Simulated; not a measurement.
Molecular dynamics, with input and output: TaNH3BrClF3 (part 1 of 3)

The run: molecular dynamics of TaNH3BrClF3. Method and program: RHF/def2-SVP.

It belongs to a series of runs on one base structure; here: dynamics from the highest image of the converged band. Figures and captions count atoms from 1; the log counts them from 0 in places.

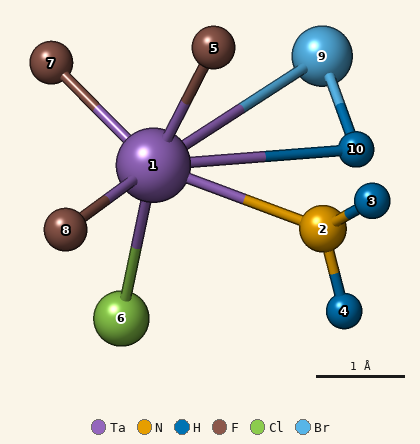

Fig. 1: The input geometry (ball-and-stick view, seen at a tilt; atoms are numbered from 1 in the order of the input). Sticks mark near contacts.

The input
```yaml
crystal:
  periodic: [false, false, false]
  atoms:
    - { symbol: Ta, position_ang: [0.10189, 0.063465, -0.157376] }
    - { symbol: "N", position_ang: [2.176027, -0.040084, -0.264626] }
    - { symbol: H, position_ang: [2.696194, -0.095958, 0.596979] }
    - { symbol: H, position_ang: [2.650691, -0.536977, -0.999744] }
    - { symbol: F, position_ang: [0.480424, 0.624812, 1.588625] }
    - { symbol: Cl, position_ang: [0.107947, -0.475505, -2.43964] }
    - { symbol: F, position_ang: [-1.423177, 1.127071, -0.260796] }
    - { symbol: F, position_ang: [-0.526742, -1.573637, 0.393678] }
    - { symbol: Br, position_ang: [1.404902, 2.774285, -0.897166] }
    - { symbol: H, position_ang: [2.174845, 1.445128, -0.633432] }
basis:
  gaussian: { orbitals: def2-SVP }
hamiltonian:
  xc: hf
md:
  timestep: 0.5
  n_steps: 200
  ensemble: nve
  temperature: 300.0
  initial_velocities: maxwell_boltzmann
  seed: 7253
```

Launched with:
```bash
dft run input.yaml --threads 4 --pin off --max-ram 5120MiB --backend cpu --events-out ev --progress --plain --runs-dir out
```

Output
```
Engine: dft, aarch64-unknown-linux-gnu
Functional definition: HF
  exchange = exact_x
  correlation = 0
1588 factors; integrals over basis functions are off by at most 3.8e-4 eV
mean field evaluation 1: about -93663.2151 eV, gradient 6.1e1 eV
mean field evaluation 2: about -93663.3957 eV, gradient 6.2e1 eV
mean field evaluation 4: about -93670.7547 eV, gradient 3.9e0 eV
mean field evaluation 8: about -93670.8278 eV, gradient 3.8e-1 eV
mean field -93670.82877697 eV, -3442.3394651856 hartree, gradient 1.7e-5 eV, S^2 0.000000; 0 other end points of the search recorded, 0 dependent functions left out
the calculation of the forces begins
reference -93670.82877697 eV, -3442.3394651856 hartree; 51, 51 occupied and 102, 102 virtual orbitals, 1588 factors
md step     0: t =     0.00 fs  T =   300.0 K  F+E_penalty+E_count = -93670.82877697 eV  E_kin = 0.310224 eV  conserved = -93670.51855298 eV  (38 SCF iters)
these checks for a lower state are left out or cut short: starts, cluster_reference, orbital_swaps, neighbouring_geometries, increment
1588 factors; integrals over basis functions are off by at most 3.8e-4 eV
mean field evaluation 16: about -93670.5009 eV, gradient 4.0e0 eV
mean field -93670.82669463 eV, -3442.3393886609 hartree, gradient 1.6e-5 eV, S^2 0.000000; 0 other end points of the search recorded, 0 dependent functions left out
the calculation of the forces begins
reference -93670.82669463 eV, -3442.3393886609 hartree; 51, 51 occupied and 102, 102 virtual orbitals, 1588 factors
md step     1: t =     0.50 fs  T =   298.0 K  F+E_penalty+E_count = -93670.82669463 eV  E_kin = 0.308170 eV  conserved = -93670.51852507 eV  (42 SCF iters)
[... from here on the SCF iterations and repeated set-up lines of each step are left out, up to the last step ...]
md step     2: t =     1.00 fs  T =   292.7 K  F+E_penalty+E_count = -93670.82112201 eV  E_kin = 0.302649 eV  conserved = -93670.51847343 eV  (42 SCF iters)
md step     3: t =     1.50 fs  T =   284.7 K  F+E_penalty+E_count = -93670.81282030 eV  E_kin = 0.294406 eV  conserved = -93670.51841421 eV  (42 SCF iters)
md step     4: t =     2.00 fs  T =   274.9 K  F+E_penalty+E_count = -93670.80268208 eV  E_kin = 0.284319 eV  conserved = -93670.51836267 eV  (42 SCF iters)
md step     5: t =     2.50 fs  T =   264.2 K  F+E_penalty+E_count = -93670.79149375 eV  E_kin = 0.273167 eV  conserved = -93670.51832714 eV  (41 SCF iters)
md step     6: t =     3.00 fs  T =   252.9 K  F+E_penalty+E_count = -93670.77980539 eV  E_kin = 0.261500 eV  conserved = -93670.51830563 eV  (42 SCF iters)
md step     7: t =     3.50 fs  T =   241.4 K  F+E_penalty+E_count = -93670.76795835 eV  E_kin = 0.249670 eV  conserved = -93670.51828854 eV  (41 SCF iters)
md step     8: t =     4.00 fs  T =   230.1 K  F+E_penalty+E_count = -93670.75622885 eV  E_kin = 0.237963 eV  conserved = -93670.51826563 eV  (41 SCF iters)
md step     9: t =     4.50 fs  T =   219.3 K  F+E_penalty+E_count = -93670.74498536 eV  E_kin = 0.226754 eV  conserved = -93670.51823176 eV  (41 SCF iters)
md step    10: t =     5.00 fs  T =   209.4 K  F+E_penalty+E_count = -93670.73476335 eV  E_kin = 0.216573 eV  conserved = -93670.51819040 eV  (41 SCF iters)
md step    11: t =     5.50 fs  T =   201.2 K  F+E_penalty+E_count = -93670.72621179 eV  E_kin = 0.208060 eV  conserved = -93670.51815192 eV  (40 SCF iters)
md step    12: t =     6.00 fs  T =   195.2 K  F+E_penalty+E_count = -93670.71993584 eV  E_kin = 0.201808 eV  conserved = -93670.51812780 eV  (40 SCF iters)
md step    13: t =     6.50 fs  T =   191.7 K  F+E_penalty+E_count = -93670.71631357 eV  E_kin = 0.198187 eV  conserved = -93670.51812618 eV  (40 SCF iters)
md step    14: t =     7.00 fs  T =   190.7 K  F+E_penalty+E_count = -93670.71537029 eV  E_kin = 0.197223 eV  conserved = -93670.51814755 eV  (41 SCF iters)
md step    15: t =     7.50 fs  T =   192.0 K  F+E_penalty+E_count = -93670.71677430 eV  E_kin = 0.198591 eV  conserved = -93670.51818334 eV  (40 SCF iters)
md step    16: t =     8.00 fs  T =   195.1 K  F+E_penalty+E_count = -93670.71996616 eV  E_kin = 0.201746 eV  conserved = -93670.51822040 eV  (41 SCF iters)
md step    17: t =     8.50 fs  T =   199.3 K  F+E_penalty+E_count = -93670.72436746 eV  E_kin = 0.206122 eV  conserved = -93670.51824564 eV  (41 SCF iters)
md step    18: t =     9.00 fs  T =   204.4 K  F+E_penalty+E_count = -93670.72958261 eV  E_kin = 0.211330 eV  conserved = -93670.51825296 eV  (40 SCF iters)
md step    19: t =     9.50 fs  T =   210.1 K  F+E_penalty+E_count = -93670.73549678 eV  E_kin = 0.217252 eV  conserved = -93670.51824511 eV  (41 SCF iters)
md step    20: t =    10.00 fs  T =   216.6 K  F+E_penalty+E_count = -93670.74222803 eV  E_kin = 0.223995 eV  conserved = -93670.51823284 eV  (42 SCF iters)
md step    21: t =    10.50 fs  T =   224.1 K  F+E_penalty+E_count = -93670.74995966 eV  E_kin = 0.231731 eV  conserved = -93670.51822870 eV  (41 SCF iters)
md step    22: t =    11.00 fs  T =   232.6 K  F+E_penalty+E_count = -93670.75875040 eV  E_kin = 0.240511 eV  conserved = -93670.51823924 eV  (42 SCF iters)
md step    23: t =    11.50 fs  T =   241.9 K  F+E_penalty+E_count = -93670.76843545 eV  E_kin = 0.250175 eV  conserved = -93670.51826095 eV  (42 SCF iters)
md step    24: t =    12.00 fs  T =   251.8 K  F+E_penalty+E_count = -93670.77867878 eV  E_kin = 0.260396 eV  conserved = -93670.51828243 eV  (42 SCF iters)
md step    25: t =    12.50 fs  T =   261.9 K  F+E_penalty+E_count = -93670.78914698 eV  E_kin = 0.270856 eV  conserved = -93670.51829122 eV  (42 SCF iters)
md step    26: t =    13.00 fs  T =   272.1 K  F+E_penalty+E_count = -93670.79970433 eV  E_kin = 0.281424 eV  conserved = -93670.51828013 eV  (42 SCF iters)
md step    27: t =    13.50 fs  T =   282.6 K  F+E_penalty+E_count = -93670.81052233 eV  E_kin = 0.292271 eV  conserved = -93670.51825162 eV  (42 SCF iters)
md step    28: t =    14.00 fs  T =   293.8 K  F+E_penalty+E_count = -93670.82204119 eV  E_kin = 0.303824 eV  conserved = -93670.51821700 eV  (42 SCF iters)
md step    29: t =    14.50 fs  T =   306.2 K  F+E_penalty+E_count = -93670.83479516 eV  E_kin = 0.316604 eV  conserved = -93670.51819160 eV  (42 SCF iters)
md step    30: t =    15.00 fs  T =   320.1 K  F+E_penalty+E_count = -93670.84917306 eV  E_kin = 0.330984 eV  conserved = -93670.51818879 eV  (42 SCF iters)
md step    31: t =    15.50 fs  T =   335.6 K  F+E_penalty+E_count = -93670.86521039 eV  E_kin = 0.346996 eV  conserved = -93670.51821422 eV  (41 SCF iters)
md step    32: t =    16.00 fs  T =   352.2 K  F+E_penalty+E_count = -93670.88250054 eV  E_kin = 0.364237 eV  conserved = -93670.51826343 eV  (41 SCF iters)
md step    33: t =    16.50 fs  T =   369.4 K  F+E_penalty+E_count = -93670.90026823 eV  E_kin = 0.381946 eV  conserved = -93670.51832209 eV  (41 SCF iters)
md step    34: t =    17.00 fs  T =   386.1 K  F+E_penalty+E_count = -93670.91759232 eV  E_kin = 0.399221 eV  conserved = -93670.51837118 eV  (41 SCF iters)
md step    35: t =    17.50 fs  T =   401.6 K  F+E_penalty+E_count = -93670.93370149 eV  E_kin = 0.415308 eV  conserved = -93670.51839308 eV  (42 SCF iters)
md step    36: t =    18.00 fs  T =   415.7 K  F+E_penalty+E_count = -93670.94823704 eV  E_kin = 0.429857 eV  conserved = -93670.51838028 eV  (42 SCF iters)
md step    37: t =    18.50 fs  T =   428.4 K  F+E_penalty+E_count = -93670.96137037 eV  E_kin = 0.443033 eV  conserved = -93670.51833772 eV  (42 SCF iters)
md step    38: t =    19.00 fs  T =   440.4 K  F+E_penalty+E_count = -93670.97372430 eV  E_kin = 0.455442 eV  conserved = -93670.51828180 eV  (41 SCF iters)
md step    39: t =    19.50 fs  T =   452.5 K  F+E_penalty+E_count = -93670.98612091 eV  E_kin = 0.467887 eV  conserved = -93670.51823371 eV  (41 SCF iters)
md step    40: t =    20.00 fs  T =   465.2 K  F+E_penalty+E_count = -93670.99925864 eV  E_kin = 0.481047 eV  conserved = -93670.51821156 eV  (41 SCF iters)
md step    41: t =    20.50 fs  T =   478.9 K  F+E_penalty+E_count = -93671.01344733 eV  E_kin = 0.495225 eV  conserved = -93670.51822274 eV  (42 SCF iters)
md step    42: t =    21.00 fs  T =   493.4 K  F+E_penalty+E_count = -93671.02850500 eV  E_kin = 0.510242 eV  conserved = -93670.51826292 eV  (41 SCF iters)
md step    43: t =    21.50 fs  T =   508.2 K  F+E_penalty+E_count = -93671.04383764 eV  E_kin = 0.525520 eV  conserved = -93670.51831809 eV  (43 SCF iters)
md step    44: t =    22.00 fs  T =   522.5 K  F+E_penalty+E_count = -93671.05865475 eV  E_kin = 0.540283 eV  conserved = -93670.51837199 eV  (43 SCF iters)
md step    45: t =    22.50 fs  T =   535.6 K  F+E_penalty+E_count = -93671.07221774 eV  E_kin = 0.553806 eV  conserved = -93670.51841207 eV  (42 SCF iters)
md step    46: t =    23.00 fs  T =   547.0 K  F+E_penalty+E_count = -93671.08402595 eV  E_kin = 0.565593 eV  conserved = -93670.51843331 eV  (41 SCF iters)
md step    47: t =    23.50 fs  T =   556.5 K  F+E_penalty+E_count = -93671.09388430 eV  E_kin = 0.575446 eV  conserved = -93670.51843805 eV  (42 SCF iters)
md step    48: t =    24.00 fs  T =   564.2 K  F+E_penalty+E_count = -93671.10185961 eV  E_kin = 0.583427 eV  conserved = -93670.51843227 eV  (41 SCF iters)
md step    49: t =    24.50 fs  T =   570.3 K  F+E_penalty+E_count = -93671.10818331 eV  E_kin = 0.589762 eV  conserved = -93670.51842098 eV  (41 SCF iters)
md step    50: t =    25.00 fs  T =   575.2 K  F+E_penalty+E_count = -93671.11316960 eV  E_kin = 0.594764 eV  conserved = -93670.51840520 eV  (41 SCF iters)
md step    51: t =    25.50 fs  T =   579.1 K  F+E_penalty+E_count = -93671.11718961 eV  E_kin = 0.598806 eV  conserved = -93670.51838399 eV  (41 SCF iters)
md step    52: t =    26.00 fs  T =   582.5 K  F+E_penalty+E_count = -93671.12068316 eV  E_kin = 0.602326 eV  conserved = -93670.51835697 eV  (41 SCF iters)
md step    53: t =    26.50 fs  T =   585.9 K  F+E_penalty+E_count = -93671.12415465 eV  E_kin = 0.605826 eV  conserved = -93670.51832889 eV  (41 SCF iters)
md step    54: t =    27.00 fs  T =   589.7 K  F+E_penalty+E_count = -93671.12809024 eV  E_kin = 0.609779 eV  conserved = -93670.51831075 eV  (41 SCF iters)
md step    55: t =    27.50 fs  T =   594.2 K  F+E_penalty+E_count = -93671.13278354 eV  E_kin = 0.614468 eV  conserved = -93670.51831584 eV  (41 SCF iters)
md step    56: t =    28.00 fs  T =   599.4 K  F+E_penalty+E_count = -93671.13813098 eV  E_kin = 0.619779 eV  conserved = -93670.51835198 eV  (41 SCF iters)
md step    57: t =    28.50 fs  T =   604.5 K  F+E_penalty+E_count = -93671.14351524 eV  E_kin = 0.625101 eV  conserved = -93670.51841473 eV  (42 SCF iters)
md step    58: t =    29.00 fs  T =   608.7 K  F+E_penalty+E_count = -93671.14788110 eV  E_kin = 0.629396 eV  conserved = -93670.51848560 eV  (40 SCF iters)
md step    59: t =    29.50 fs  T =   610.7 K  F+E_penalty+E_count = -93671.15002441 eV  E_kin = 0.631486 eV  conserved = -93670.51853870 eV  (41 SCF iters)
md step    60: t =    30.00 fs  T =   609.7 K  F+E_penalty+E_count = -93671.14899679 eV  E_kin = 0.630445 eV  conserved = -93670.51855164 eV  (42 SCF iters)
md step    61: t =    30.50 fs  T =   605.3 K  F+E_penalty+E_count = -93671.14445904 eV  E_kin = 0.625944 eV  conserved = -93670.51851513 eV  (42 SCF iters)
md step    62: t =    31.00 fs  T =   598.0 K  F+E_penalty+E_count = -93671.13682990 eV  E_kin = 0.618391 eV  conserved = -93670.51843874 eV  (41 SCF iters)
md step    63: t =    31.50 fs  T =   588.7 K  F+E_penalty+E_count = -93671.12715555 eV  E_kin = 0.608809 eV  conserved = -93670.51834644 eV  (42 SCF iters)
md step    64: t =    32.00 fs  T =   578.8 K  F+E_penalty+E_count = -93671.11674757 eV  E_kin = 0.598480 eV  conserved = -93670.51826743 eV  (41 SCF iters)
md step    65: t =    32.50 fs  T =   569.1 K  F+E_penalty+E_count = -93671.10673170 eV  E_kin = 0.588503 eV  conserved = -93670.51822824 eV  (41 SCF iters)
md step    66: t =    33.00 fs  T =   560.3 K  F+E_penalty+E_count = -93671.09767477 eV  E_kin = 0.579438 eV  conserved = -93670.51823658 eV  (41 SCF iters)
md step    67: t =    33.50 fs  T =   552.4 K  F+E_penalty+E_count = -93671.08946026 eV  E_kin = 0.571178 eV  conserved = -93670.51828210 eV  (42 SCF iters)
md step    68: t =    34.00 fs  T =   544.5 K  F+E_penalty+E_count = -93671.08144452 eV  E_kin = 0.563107 eV  conserved = -93670.51833755 eV  (41 SCF iters)
md step    69: t =    34.50 fs  T =   536.2 K  F+E_penalty+E_count = -93671.07283729 eV  E_kin = 0.554459 eV  conserved = -93670.51837825 eV  (42 SCF iters)
md step    70: t =    35.00 fs  T =   526.8 K  F+E_penalty+E_count = -93671.06310692 eV  E_kin = 0.544720 eV  conserved = -93670.51838701 eV  (42 SCF iters)
md step    71: t =    35.50 fs  T =   516.3 K  F+E_penalty+E_count = -93671.05224670 eV  E_kin = 0.533886 eV  conserved = -93670.51836064 eV  (44 SCF iters)
md step    72: t =    36.00 fs  T =   505.3 K  F+E_penalty+E_count = -93671.04079154 eV  E_kin = 0.522478 eV  conserved = -93670.51831305 eV  (44 SCF iters)
md step    73: t =    36.50 fs  T =   494.5 K  F+E_penalty+E_count = -93671.02959619 eV  E_kin = 0.511332 eV  conserved = -93670.51826457 eV  (44 SCF iters)
md step    74: t =    37.00 fs  T =   484.8 K  F+E_penalty+E_count = -93671.01951883 eV  E_kin = 0.501288 eV  conserved = -93670.51823038 eV  (45 SCF iters)
md step    75: t =    37.50 fs  T =   476.7 K  F+E_penalty+E_count = -93671.01117794 eV  E_kin = 0.492963 eV  conserved = -93670.51821523 eV  (44 SCF iters)
md step    76: t =    38.00 fs  T =   470.6 K  F+E_penalty+E_count = -93671.00487809 eV  E_kin = 0.486665 eV  conserved = -93670.51821347 eV  (45 SCF iters)
md step    77: t =    38.50 fs  T =   466.6 K  F+E_penalty+E_count = -93671.00069055 eV  E_kin = 0.482474 eV  conserved = -93670.51821644 eV  (40 SCF iters)
md step    78: t =    39.00 fs  T =   464.5 K  F+E_penalty+E_count = -93670.99858287 eV  E_kin = 0.480363 eV  conserved = -93670.51821971 eV  (45 SCF iters)
md step    79: t =    39.50 fs  T =   464.4 K  F+E_penalty+E_count = -93670.99848897 eV  E_kin = 0.480263 eV  conserved = -93670.51822573 eV  (45 SCF iters)
md step    80: t =    40.00 fs  T =   466.1 K  F+E_penalty+E_count = -93671.00027548 eV  E_kin = 0.482034 eV  conserved = -93670.51824118 eV  (45 SCF iters)
md step    81: t =    40.50 fs  T =   469.4 K  F+E_penalty+E_count = -93671.00364190 eV  E_kin = 0.485370 eV  conserved = -93670.51827181 eV  (45 SCF iters)
md step    82: t =    41.00 fs  T =   473.6 K  F+E_penalty+E_count = -93671.00804035 eV  E_kin = 0.489725 eV  conserved = -93670.51831582 eV  (44 SCF iters)
md step    83: t =    41.50 fs  T =   478.1 K  F+E_penalty+E_count = -93671.01270511 eV  E_kin = 0.494342 eV  conserved = -93670.51836274 eV  (44 SCF iters)
md step    84: t =    42.00 fs  T =   482.0 K  F+E_penalty+E_count = -93671.01682390 eV  E_kin = 0.498429 eV  conserved = -93670.51839495 eV  (44 SCF iters)
md step    85: t =    42.50 fs  T =   484.9 K  F+E_penalty+E_count = -93671.01981393 eV  E_kin = 0.501419 eV  conserved = -93670.51839533 eV  (44 SCF iters)
md step    86: t =    43.00 fs  T =   486.6 K  F+E_penalty+E_count = -93671.02158919 eV  E_kin = 0.503233 eV  conserved = -93670.51835635 eV  (44 SCF iters)
md step    87: t =    43.50 fs  T =   487.8 K  F+E_penalty+E_count = -93671.02267860 eV  E_kin = 0.504392 eV  conserved = -93670.51828663 eV  (45 SCF iters)
md step    88: t =    44.00 fs  T =   489.2 K  F+E_penalty+E_count = -93671.02409390 eV  E_kin = 0.505883 eV  conserved = -93670.51821095 eV  (45 SCF iters)
md step    89: t =    44.50 fs  T =   492.0 K  F+E_penalty+E_count = -93671.02695156 eV  E_kin = 0.508791 eV  conserved = -93670.51816103 eV  (45 SCF iters)
md step    90: t =    45.00 fs  T =   496.9 K  F+E_penalty+E_count = -93671.03198728 eV  E_kin = 0.513826 eV  conserved = -93670.51816148 eV  (43 SCF iters)
```

The run behind this (10 atoms in its input) took 7.2 min (wall time) on 4 threads of Arm Neoverse V2, with a peak memory of 0.51 GiB. The host was shared, and the program was a development build.
